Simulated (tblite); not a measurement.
# Geometry relaxation of C$_{3}$H$_{5}$FO

The run: geometry relaxation of C$_{3}$H$_{5}$FO, SMILES O=CCCF. Method and program: GFN2-xTB geometry optimisation, gas phase (tblite 0.8.0).

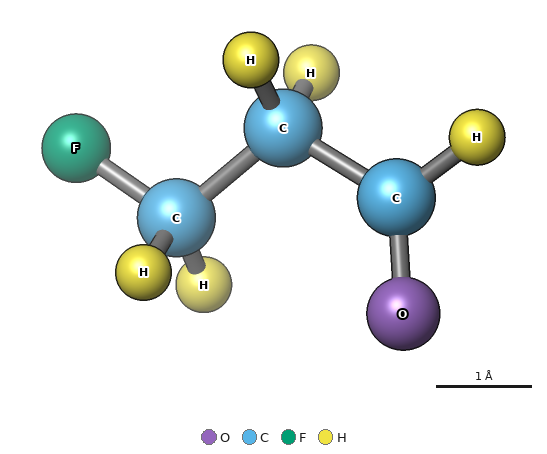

Figure 1. The structure as given in the input (ball-and-stick view, seen at a tilt). Bond lengths as drawn: C–C 1.49 to 1.52 Å, C–F 1.36 Å, C–H 1.08 to 1.11 Å and C–O 1.23 Å.

**Summary**

| quantity | value |
| --- | --- |
| outcome | converged |
| total energy | −482.7974 eV |
| hardware | 1 CPU thread, shared host |
| peak memory | 0.18 GiB |

**The input**
```
{"job": {"xc": "GFN2-xTB", "basis": "xTB", "kind": "relax"}, "charge": 0, "multiplicity": 1}
O      1.348800    -1.442300    -0.559900
C      1.375500    -0.291100    -0.128200
C      0.177400     0.526200     0.205400
C     -1.111100    -0.214700    -0.093500
F     -2.161800     0.583700     0.235800
H      2.343700     0.198500     0.067400
H      0.207800     1.453300    -0.392900
H      0.216800     0.820600     1.262000
H     -1.187700    -1.135300     0.518500
H     -1.200400    -0.494200    -1.137300
```

The first line tells a small driver script what to run in tblite; the rest is the geometry in Å.

Command:
```bash
OMP_NUM_THREADS=1 python <driver script> task.json out
```

**The program's output**
```
step      E/eV     max force
  0    -482.74057    2.377
  1    -482.73995    3.182
  2    -482.79126    0.292
  3    -482.79300    0.138
  4    -482.79476    0.159
  5    -482.79559    0.151
  6    -482.79622    0.079
  7    -482.79659    0.063
  8    -482.79692    0.074
  9    -482.79708    0.046
 10    -482.79715    0.020
 11    -482.79715    0.020
 12    -482.79717    0.017
 13    -482.79721    0.031
 14    -482.79723    0.015
 15    -482.79724    0.018
 16    -482.79726    0.018
 17    -482.79727    0.012
 18    -482.79729    0.010
 19    -482.79730    0.014
 20    -482.79732    0.015
 21    -482.79733    0.015
 22    -482.79734    0.009
 23    -482.79735    0.005
 24    -482.79735    0.005
 25    -482.79735    0.004
 26    -482.79736    0.003
```

**Trajectory as extended XYZ (Å, eV, eV/Å), 11 of the 12 frames kept, from step=0 to step=26**
```
10
Properties=species:S:1:pos:R:3:forces:R:3 step=0 energy=-482.74057
O     1.3488   -1.4423   -0.5599   -0.0210   2.1520   0.7450
C     1.3755   -0.2911   -0.1282    0.1970  -2.2760  -0.6560
C     0.1774    0.5262    0.2054    0.1030   0.3310  -0.2530
C    -1.1111   -0.2147   -0.0935    0.1060  -0.6000   0.5820
F    -2.1618    0.5837    0.2358   -0.4150   0.1590   0.0020
H     2.3437    0.1985    0.0674   -0.0180   0.0800  -0.0200
H     0.2078    1.4533   -0.3929    0.0480  -0.1790   0.2000
H     0.2168    0.8206    1.2620    0.0130  -0.0450  -0.1440
H    -1.1877   -1.1353    0.5185    0.0020   0.3050  -0.1380
H    -1.2004   -0.4942   -1.1373   -0.0160   0.0730  -0.3170
10
Properties=species:S:1:pos:R:3:forces:R:3 step=2 energy=-482.79126
O     1.3476   -1.4284   -0.5559   -0.0230   0.2810   0.0770
C     1.3799   -0.3058   -0.1299    0.0580  -0.2750  -0.0120
C     0.1798    0.5301    0.2012    0.0600  -0.0840  -0.0240
C    -1.1097   -0.2233   -0.0847   -0.0390   0.0400  -0.0250
F    -2.1694    0.5857    0.2356   -0.1480  -0.0600  -0.0280
H     2.3429    0.1997    0.0669    0.0240   0.0590  -0.0040
H     0.2089    1.4504   -0.3896    0.0470  -0.0070   0.0340
H     0.2174    0.8195    1.2588    0.0450  -0.0310  -0.1270
H    -1.1879   -1.1309    0.5172   -0.0240  -0.0170   0.1020
H    -1.2007   -0.4924   -1.1422   -0.0010   0.0950   0.0060
10
Properties=species:S:1:pos:R:3:forces:R:3 step=4 energy=-482.79476
O     1.3466   -1.4248   -0.5559    0.0240  -0.1460  -0.0570
C     1.3829   -0.3092   -0.1271    0.0080   0.1250   0.0490
C     0.1821    0.5269    0.1994   -0.0310  -0.0050  -0.0200
C    -1.1116   -0.2224   -0.0845   -0.0300  -0.0110   0.0220
F    -2.1766    0.5825    0.2341   -0.0630  -0.0600  -0.0250
H     2.3441    0.2026    0.0668    0.0260   0.0300   0.0100
H     0.2116    1.4495   -0.3878    0.0550  -0.0180   0.0060
H     0.2198    0.8180    1.2532    0.0430  -0.0120  -0.0150
H    -1.1891   -1.1306    0.5215   -0.0210   0.0400   0.0310
H    -1.2008   -0.4877   -1.1423   -0.0110   0.0570  -0.0010
10
Properties=species:S:1:pos:R:3:forces:R:3 step=7 energy=-482.79659
O     1.3496   -1.4264   -0.5572    0.0560   0.0200   0.0200
C     1.3849   -0.3096   -0.1255   -0.0180  -0.0240  -0.0510
C     0.1811    0.5245    0.1973   -0.0050   0.0170   0.0210
C    -1.1155   -0.2223   -0.0831   -0.0020   0.0120  -0.0060
F    -2.1874    0.5751    0.2311   -0.0150  -0.0100   0.0020
H     2.3463    0.2066    0.0678   -0.0340  -0.0150   0.0050
H     0.2186    1.4477   -0.3869    0.0230   0.0000  -0.0270
H     0.2255    0.8160    1.2492    0.0190   0.0020   0.0460
H    -1.1921   -1.1271    0.5272   -0.0120   0.0080  -0.0070
H    -1.2022   -0.4799   -1.1425   -0.0120  -0.0100  -0.0020
10
Properties=species:S:1:pos:R:3:forces:R:3 step=9 energy=-482.79708
O     1.3545   -1.4274   -0.5569    0.0170   0.0410   0.0120
C     1.3842   -0.3095   -0.1279    0.0000  -0.0400  -0.0040
C     0.1802    0.5251    0.1981    0.0180  -0.0020   0.0050
C    -1.1169   -0.2215   -0.0829    0.0010   0.0170  -0.0040
F    -2.1917    0.5720    0.2302   -0.0110   0.0150   0.0070
H     2.3447    0.2070    0.0684   -0.0300   0.0030  -0.0030
H     0.2225    1.4470   -0.3885    0.0020  -0.0030  -0.0060
H     0.2287    0.8155    1.2513    0.0080  -0.0040   0.0010
H    -1.1938   -1.1253    0.5284   -0.0020  -0.0090  -0.0110
H    -1.2035   -0.4782   -1.1427   -0.0040  -0.0180   0.0030
10
Properties=species:S:1:pos:R:3:forces:R:3 step=14 energy=-482.79723
O     1.3565   -1.4272   -0.5573    0.0090  -0.0120  -0.0010
C     1.3840   -0.3104   -0.1270   -0.0020   0.0110  -0.0090
C     0.1807    0.5246    0.1982   -0.0080  -0.0030   0.0010
C    -1.1174   -0.2204   -0.0828   -0.0040  -0.0040  -0.0010
F    -2.1924    0.5733    0.2308    0.0080   0.0030   0.0000
H     2.3424    0.2085    0.0685    0.0000   0.0070   0.0060
H     0.2234    1.4463   -0.3889    0.0060  -0.0040  -0.0030
H     0.2301    0.8149    1.2512    0.0030   0.0000   0.0050
H    -1.1942   -1.1255    0.5269   -0.0050   0.0010   0.0000
H    -1.2041   -0.4796   -1.1421   -0.0050   0.0010   0.0000
10
Properties=species:S:1:pos:R:3:forces:R:3 step=16 energy=-482.79726
O     1.3577   -1.4275   -0.5573    0.0070  -0.0070  -0.0020
C     1.3838   -0.3105   -0.1275    0.0060   0.0160   0.0040
C     0.1802    0.5242    0.1982    0.0100  -0.0040  -0.0010
C    -1.1179   -0.2204   -0.0828    0.0010   0.0000  -0.0010
F    -2.1918    0.5742    0.2310   -0.0030   0.0030   0.0010
H     2.3417    0.2098    0.0690   -0.0060  -0.0010   0.0000
H     0.2240    1.4457   -0.3891    0.0000  -0.0040  -0.0010
H     0.2307    0.8147    1.2514   -0.0010  -0.0040  -0.0020
H    -1.1948   -1.1255    0.5264   -0.0080  -0.0040   0.0080
H    -1.2047   -0.4800   -1.1419   -0.0060   0.0040  -0.0060
10
Properties=species:S:1:pos:R:3:forces:R:3 step=18 energy=-482.79729
O     1.3594   -1.4277   -0.5573    0.0050   0.0090   0.0010
C     1.3840   -0.3103   -0.1278    0.0060  -0.0050   0.0050
C     0.1802    0.5234    0.1981    0.0060  -0.0020  -0.0030
C    -1.1183   -0.2205   -0.0828    0.0010  -0.0010   0.0010
F    -2.1913    0.5754    0.2313   -0.0030  -0.0010   0.0000
H     2.3407    0.2113    0.0696    0.0030  -0.0010  -0.0030
H     0.2247    1.4448   -0.3893   -0.0040  -0.0010   0.0000
H     0.2313    0.8141    1.2513   -0.0040  -0.0050  -0.0060
H    -1.1960   -1.1258    0.5263   -0.0070   0.0010   0.0070
H    -1.2058   -0.4802   -1.1419   -0.0040   0.0060  -0.0020
10
Properties=species:S:1:pos:R:3:forces:R:3 step=21 energy=-482.79733
O     1.3627   -1.4274   -0.5573    0.0040  -0.0010  -0.0020
C     1.3851   -0.3102   -0.1277    0.0020  -0.0080   0.0010
C     0.1806    0.5221    0.1975   -0.0090  -0.0010  -0.0010
C    -1.1189   -0.2209   -0.0828   -0.0050   0.0010   0.0000
F    -2.1908    0.5767    0.2317    0.0010   0.0000   0.0010
H     2.3404    0.2132    0.0701    0.0150   0.0020  -0.0010
H     0.2251    1.4435   -0.3898   -0.0050   0.0010  -0.0010
H     0.2315    0.8127    1.2506   -0.0030  -0.0010   0.0000
H    -1.1987   -1.1257    0.5273    0.0000   0.0070  -0.0050
H    -1.2080   -0.4793   -1.1422    0.0010   0.0000   0.0060
10
Properties=species:S:1:pos:R:3:forces:R:3 step=23 energy=-482.79735
O     1.3642   -1.4274   -0.5574    0.0030  -0.0040   0.0000
C     1.3858   -0.3104   -0.1274    0.0020   0.0040  -0.0030
C     0.1804    0.5215    0.1972    0.0000   0.0000   0.0010
C    -1.1193   -0.2209   -0.0828   -0.0020   0.0030   0.0000
F    -2.1907    0.5772    0.2319   -0.0010   0.0040   0.0020
H     2.3411    0.2139    0.0702    0.0030  -0.0030   0.0000
H     0.2248    1.4430   -0.3900   -0.0040  -0.0010   0.0000
H     0.2312    0.8119    1.2503   -0.0030   0.0010   0.0030
H    -1.1998   -1.1253    0.5276    0.0020   0.0010  -0.0040
H    -1.2089   -0.4788   -1.1421    0.0000  -0.0040   0.0010
10
Properties=species:S:1:pos:R:3:forces:R:3 step=26 energy=-482.79736
O     1.3652   -1.4275   -0.5574    0.0000   0.0020   0.0010
C     1.3862   -0.3104   -0.1276    0.0000   0.0010   0.0000
C     0.1804    0.5212    0.1972    0.0020   0.0000   0.0000
C    -1.1196   -0.2207   -0.0828    0.0020   0.0000   0.0000
F    -2.1907    0.5779    0.2322    0.0010   0.0020   0.0000
H     2.3416    0.2139    0.0703   -0.0020  -0.0020  -0.0010
H     0.2244    1.4427   -0.3901   -0.0010   0.0000   0.0010
H     0.2309    0.8117    1.2504   -0.0010   0.0000   0.0000
H    -1.2001   -1.1251    0.5273    0.0000  -0.0020   0.0010
H    -1.2093   -0.4791   -1.1420   -0.0010  -0.0010  -0.0010
```

Timing: the GFN2-xTB geometry optimisation behind this (10 atoms in its input) took 0.07 s (wall time) on one thread of Intel Xeon Platinum 8488C. The machine was shared with other jobs, which can slow a run.
